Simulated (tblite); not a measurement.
# Run report: Si2NH4ClO2F, geometry relaxation

- system: Si2NH4ClO2F, multiplicity 2
- method: GFN2-xTB geometry optimisation, gas phase (tblite 0.8.0)

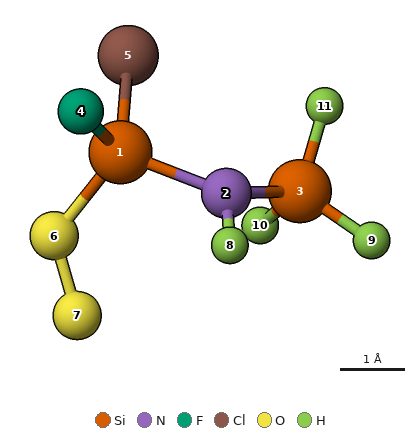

*The input geometry (ball-and-stick view, seen at a tilt; atoms are numbered from 1 in the order of the input).*

### Key numbers

- outcome: converged
- total energy: −704.7705 eV
- hardware: 1 CPU thread, shared host
- wall time: 5.8 s
- peak memory: 0.18 GiB

### The input
```
{"job": {"kind": "relax", "xc": "GFN2-xTB", "basis": "xTB"}, "charge": 0, "multiplicity": 2}
Si    -0.158429     1.911838     0.893071
N      0.329311     0.224439     1.383432
Si     0.867752    -0.880211     0.024803
F      0.159168     2.967893     2.154758
Cl     0.975391     2.493452    -0.813030
O     -1.893677     1.943223     0.523334
O     -2.713453     0.914959     0.622480
H     -0.232346    -0.211514     2.113834
H      0.936057    -2.204106     0.516544
H     -0.061984    -0.822896    -1.019700
H      2.150538    -0.465487    -0.434102
```

The first line tells a small driver script what to run in tblite; the rest is the geometry in Å.

Launch command:
```bash
OMP_NUM_THREADS=1 python <driver script> task.json out
```

### What the program printed
```
step      E/eV     max force
  0    -702.68135    2.162
  1    -702.98181    1.857
  2    -703.30418    1.345
  3    -703.37173    0.940
  4    -703.42980    0.630
  5    -703.44507    0.534
  6    -703.46779    0.317
  7    -703.47834    0.336
  8    -703.48887    0.383
  9    -703.49725    0.351
 10    -703.50509    0.239
 11    -703.51090    0.264
 12    -703.51587    0.253
 13    -703.52093    0.189
 14    -703.52651    0.215
 15    -703.53171    0.197
 16    -703.53594    0.182
 17    -703.54025    0.216
 18    -703.54625    0.269
 19    -703.55335    0.309
 20    -703.55853    0.191
 21    -703.56095    0.106
 22    -703.56213    0.088
 23    -703.56362    0.162
 24    -703.56661    0.242
 25    -703.57112    0.255
 26    -703.57577    0.214
 27    -703.57910    0.183
 28    -703.58140    0.182
 29    -703.58368    0.238
 30    -703.58687    0.252
 31    -703.59222    0.267
 32    -703.59846    0.200
 33    -703.60130    0.331
 34    -703.60571    0.183
 35    -703.60936    0.141
 36    -703.61580    0.203
 37    -703.62123    0.237
 38    -703.62629    0.295
 39    -703.63017    0.508
 40    -703.63129    0.303
 41    -703.63900    0.355
 42    -703.64377    0.319
 43    -703.64805    0.222
 44    -703.65031    0.066
 45    -703.65081    0.209
 46    -703.65175    0.125
 47    -703.65214    0.110
 48    -703.65580    0.072
 49    -703.65679    0.068
 50    -703.65754    0.047
 51    -703.65773    0.047
 52    -703.65805    0.044
 53    -703.65861    0.087
 54    -703.65960    0.121
 55    -703.66057    0.103
 56    -703.66105    0.043
 57    -703.66117    0.028
 58    -703.66124    0.030
 59    -703.66139    0.042
 60    -703.66171    0.069
 61    -703.66235    0.095
 62    -703.66323    0.093
 63    -703.66394    0.065
 64    -703.66432    0.041
 65    -703.66457    0.043
 66    -703.66497    0.064
 67    -703.66581    0.079
 68    -703.66754    0.087
 69    -703.66909    0.089
 70    -703.67003    0.118
 71    -703.67077    0.071
 72    -703.67129    0.091
 73    -703.67208    0.093
 74    -703.67344    0.148
 75    -703.67480    0.204
 76    -703.67745    0.246
 77    -703.68126    0.247
 78    -703.68692    0.201
 79    -703.69413    0.157
 80    -703.69647    0.341
 81    -703.70897    0.293
 82    -703.72625    0.280
 83    -703.74032    0.399
 84    -703.75866    0.779
 85    -703.79185    1.106
 86    -703.84713    1.311
 87    -703.89997    1.517
 88    -703.84682    1.668
 89    -703.93593    1.165
 90    -703.89856    1.630
 91    -703.95679    0.687
 92    -703.92411    1.297
 93    -703.96973    0.538
 94    -703.97515    0.690
 95    -703.98852    0.649
 96    -704.02203    0.553
 97    -704.04064    0.700
 98    -704.06915    0.682
 99    -704.07171    1.971
100    -704.15780    1.004
101    -704.19666    0.819
102    -704.27973    0.779
103    -704.31381    1.365
104    -704.38771    1.006
105    -704.45621    0.475
106    -704.50017    0.581
107    -704.52440    0.549
108    -704.54861    0.259
109    -704.55818    0.309
110    -704.56879    0.233
111    -704.57758    0.226
112    -704.58377    0.236
113    -704.58974    0.466
114    -704.60034    0.471
115    -704.62707    0.303
116    -704.64221    0.370
117    -704.65013    0.350
118    -704.65852    0.298
119    -704.67115    0.392
120    -704.68176    0.457
121    -704.69109    0.369
122    -704.69915    0.269
123    -704.70851    0.263
124    -704.71706    0.303
125    -704.73085    0.225
126    -704.74043    0.244
127    -704.74850    0.321
128    -704.75700    0.266
129    -704.76231    0.257
130    -704.76482    0.140
131    -704.76675    0.082
132    -704.76740    0.074
133    -704.76802    0.057
134    -704.76855    0.073
135    -704.76894    0.069
136    -704.76933    0.050
137    -704.76962    0.032
138    -704.76977    0.024
139    -704.76986    0.030
140    -704.76995    0.031
141    -704.77005    0.027
142    -704.77012    0.019
143    -704.77016    0.012
144    -704.77018    0.010
145    -704.77019    0.009
146    -704.77020    0.010
147    -704.77022    0.013
148    -704.77024    0.015
149    -704.77026    0.013
150    -704.77028    0.010
151    -704.77030    0.011
152    -704.77032    0.016
153    -704.77036    0.017
154    -704.77039    0.019
155    -704.77041    0.016
156    -704.77042    0.013
157    -704.77044    0.010
158    -704.77045    0.010
159    -704.77046    0.006
```

### Trajectory as extended XYZ (Å, eV, eV/Å), 10 of the 28 frames kept, from step=0 to step=159
```
11
Properties=species:S:1:pos:R:3:forces:R:3 step=0 energy=-702.68135
Si   -0.1584    1.9118    0.8931    0.4650  -1.1960   0.4720
N     0.3293    0.2244    1.3834   -0.3770   1.4110  -1.5950
Si    0.8678   -0.8802    0.0248   -0.1080   1.0060   1.6290
F     0.1592    2.9679    2.1548   -0.5830  -1.2090  -1.5600
Cl    0.9754    2.4935   -0.8130   -1.2130  -0.3920   1.6200
O    -1.8937    1.9432    0.5233    1.4300   0.3870   0.2840
O    -2.7135    0.9150    0.6225    0.4790   0.1000   0.0660
H    -0.2323   -0.2115    2.1138    0.2540   0.2940  -0.3340
H     0.9361   -2.2041    0.5165   -0.0080  -0.9100   0.6470
H    -0.0620   -0.8229   -1.0197   -1.0590   0.1170  -1.1280
H     2.1505   -0.4655   -0.4341    0.7190   0.3920  -0.1010
11
Properties=species:S:1:pos:R:3:forces:R:3 step=18 energy=-703.54625
Si   -0.1423    1.8481    0.8634   -0.2260   0.1180   0.0850
N     0.2980    0.2388    1.1870    0.0010   0.0840   0.0520
Si    0.8399   -0.9246    0.0075    0.0450  -0.1290  -0.1660
F     0.0755    2.7633    2.1578    0.0510   0.0050  -0.0040
Cl    0.7714    2.6023   -0.7067    0.0380   0.0860  -0.0440
O    -1.7910    2.0465    0.6214    0.0380  -0.0420   0.0450
O    -2.6041    1.0089    0.5525   -0.0310   0.0440  -0.0620
H    -0.0483   -0.1554    2.0433   -0.0720   0.0410   0.1640
H     0.8648   -2.1646    0.7620    0.0120  -0.1580   0.0490
H    -0.0597   -0.9550   -1.1426   -0.0390  -0.0390  -0.0220
H     2.1541   -0.4368   -0.3801    0.1840  -0.0090  -0.0990
11
Properties=species:S:1:pos:R:3:forces:R:3 step=36 energy=-703.61580
Si   -0.1886    1.8632    0.8555   -0.1120  -0.0070   0.1690
N     0.3525    0.2592    1.1337   -0.0870  -0.0030   0.0530
Si    0.8755   -0.9885    0.0075   -0.0710  -0.0050  -0.0150
F     0.0636    2.7377    2.1723   -0.0110  -0.0790  -0.0010
Cl    0.6692    2.7561   -0.6717    0.0220  -0.0410  -0.1400
O    -1.8497    1.9855    0.9032    0.0850  -0.1220   0.0060
O    -2.7054    1.2359    0.2364    0.0850   0.0810  -0.0440
H     0.0696   -0.0984    2.0360    0.0590   0.0450  -0.0310
H     0.9452   -2.2107    0.8104   -0.0850   0.0520   0.0100
H    -0.0898   -1.0673   -1.0949    0.1040  -0.0040   0.0800
H     2.2163   -0.6011   -0.4229    0.0100   0.0840  -0.0860
11
Properties=species:S:1:pos:R:3:forces:R:3 step=54 energy=-703.65960
Si   -0.2035    1.8454    0.8885    0.0230  -0.0530   0.0010
N     0.3652    0.2511    1.1761    0.0380  -0.0010  -0.0250
Si    0.8723   -0.9737    0.0216   -0.1100  -0.0170   0.0490
F     0.0624    2.6873    2.2200   -0.0220  -0.0030   0.0030
Cl    0.5796    2.6541   -0.7258    0.0130  -0.0040   0.0160
O    -1.8552    1.8459    0.9701   -0.0120   0.0220   0.0100
O    -2.6602    1.4230    0.0133   -0.0060  -0.0090  -0.0190
H     0.2061   -0.0762    2.1172    0.0170   0.0180  -0.0230
H     0.9295   -2.1918    0.8306    0.0240   0.0380  -0.0290
H    -0.1077   -1.0583   -1.0597   -0.0120   0.0000   0.0180
H     2.1700   -0.5353   -0.4866    0.0470   0.0100  -0.0010
11
Properties=species:S:1:pos:R:3:forces:R:3 step=72 energy=-703.67129
Si   -0.2140    1.8337    0.9116    0.0350   0.0720  -0.0160
N     0.4408    0.2737    1.1881   -0.0390   0.0290  -0.0200
Si    0.8102   -0.9826    0.0218    0.0050   0.0130  -0.0190
F    -0.1080    2.6337    2.2892    0.0170   0.0030   0.0380
Cl    0.7082    2.7258   -0.5844   -0.0250   0.0390  -0.0280
O    -1.8638    1.8170    0.8477    0.0170  -0.0430   0.0120
O    -2.6102    1.3902   -0.1524    0.0500  -0.0340  -0.0300
H     0.4683   -0.0045    2.1541   -0.0230  -0.0050   0.0880
H     0.9717   -2.1666    0.8579    0.0140  -0.0590   0.0070
H    -0.2938   -1.0755   -0.9254   -0.0500  -0.0140  -0.0260
H     2.0489   -0.5733   -0.6428    0.0000   0.0000  -0.0060
11
Properties=species:S:1:pos:R:3:forces:R:3 step=90 energy=-703.89856
Si   -0.1262    1.8873    1.0059   -0.1760  -0.0520  -0.2320
N     0.5972    0.3549    1.2416    0.8840  -0.0030   1.3690
Si    0.4449   -0.9157    0.0833   -0.0730  -0.1160  -0.2170
F    -0.5903    2.4641    2.4109   -0.0440   0.1720   0.2220
Cl    0.9887    3.1429   -0.0222    0.1600   0.1930  -0.0390
O    -1.5774    1.5740    0.3256   -0.1940   0.1600   0.1930
O    -1.6851    0.7268   -0.7074    0.2390  -0.3060  -0.0920
H     1.1119    0.2090    2.1350   -0.6920   0.0940  -1.1400
H     0.9895   -2.0534    0.8275   -0.0300  -0.0790  -0.0630
H    -1.0062   -0.9913   -0.2274    0.0230   0.0010  -0.0330
H     1.2113   -0.5270   -1.1073   -0.0970  -0.0620   0.0320
11
Properties=species:S:1:pos:R:3:forces:R:3 step=108 energy=-704.54861
Si   -0.0603    2.0010    1.0448   -0.0670  -0.0490   0.0490
N     0.7791    0.5144    1.0465   -0.1080   0.0270  -0.0860
Si    0.0566   -0.6615   -0.0818    0.0980   0.0060   0.0850
F    -0.7017    2.3108    2.4848   -0.0040   0.0200  -0.0070
Cl    0.9020    3.6091    0.4221    0.0660   0.0480   0.0300
O    -1.2827    1.6505    0.0214    0.1330  -0.1630  -0.1400
O    -1.2094    0.3687   -0.5278   -0.0400  -0.0450   0.1580
H     1.3470    0.2080    1.8123    0.1950   0.1690   0.0220
H     0.6125   -1.6764    1.0524   -0.1150  -0.0190  -0.1840
H    -1.0162   -1.7258   -0.0534   -0.0760  -0.0320  -0.1280
H     0.9316   -0.7273   -1.2558   -0.0820   0.0390   0.2020
11
Properties=species:S:1:pos:R:3:forces:R:3 step=126 energy=-704.74043
Si   -0.0591    1.9992    1.0419   -0.0250  -0.2390   0.0260
N     0.8960    0.5876    0.9648    0.0550  -0.1620  -0.1740
Si    0.0533   -0.7013   -0.0061   -0.1330   0.0460   0.0010
F    -0.6961    2.1485    2.5083   -0.0230   0.1310   0.1370
Cl    0.8559    3.6717    0.5385   -0.0540   0.0550  -0.0300
O    -1.2576    1.5925    0.0189    0.0570  -0.0620  -0.0460
O    -1.2854    0.2292   -0.3277    0.0310   0.0700   0.0730
H     1.6871    0.3907    1.5514   -0.0210   0.1080   0.0050
H     0.1003   -1.4729    1.2949   -0.1380  -0.0710  -0.0380
H    -0.9116   -1.8449   -0.4861    0.0910   0.1470   0.1290
H     0.9756   -0.7287   -1.1335    0.1600  -0.0220  -0.0820
11
Properties=species:S:1:pos:R:3:forces:R:3 step=144 energy=-704.77018
Si   -0.0589    1.9782    1.0665   -0.0010   0.0000  -0.0040
N     0.9238    0.5892    0.9369    0.0020  -0.0030   0.0030
Si    0.0719   -0.6994   -0.0076   -0.0020   0.0010   0.0070
F    -0.6439    2.1634    2.5540    0.0020  -0.0070   0.0050
Cl    0.7431    3.6968    0.5114   -0.0010   0.0010   0.0010
O    -1.2673    1.5698    0.0577    0.0020  -0.0010  -0.0090
O    -1.2682    0.2232   -0.3318   -0.0020   0.0020   0.0010
H     1.7315    0.4243    1.5099   -0.0060  -0.0010  -0.0080
H    -0.0551   -1.4699    1.2907    0.0030   0.0050   0.0000
H    -0.8703   -1.8267   -0.5251    0.0010   0.0050   0.0020
H     1.0518   -0.7774   -1.0974    0.0030  -0.0020   0.0010
11
Properties=species:S:1:pos:R:3:forces:R:3 step=159 energy=-704.77046
Si   -0.0579    1.9779    1.0645   -0.0030   0.0000   0.0010
N     0.9290    0.5929    0.9246    0.0020   0.0040   0.0000
Si    0.0695   -0.7000   -0.0063    0.0020  -0.0030   0.0000
F    -0.6477    2.1371    2.5537    0.0010   0.0000   0.0000
Cl    0.7340    3.7083    0.5342   -0.0010  -0.0010  -0.0010
O    -1.2584    1.5765    0.0433    0.0030  -0.0040   0.0000
O    -1.2663    0.2268   -0.3365   -0.0010   0.0060  -0.0010
H     1.7428    0.4302    1.4894    0.0000  -0.0010   0.0000
H    -0.0554   -1.4563    1.3004   -0.0010  -0.0010   0.0000
H    -0.8819   -1.8251   -0.5086    0.0010  -0.0010   0.0000
H     1.0507   -0.7967   -1.0933   -0.0030   0.0000   0.0010
```

Hardware: one thread of Arm Neoverse V1. The machine was shared with other jobs.
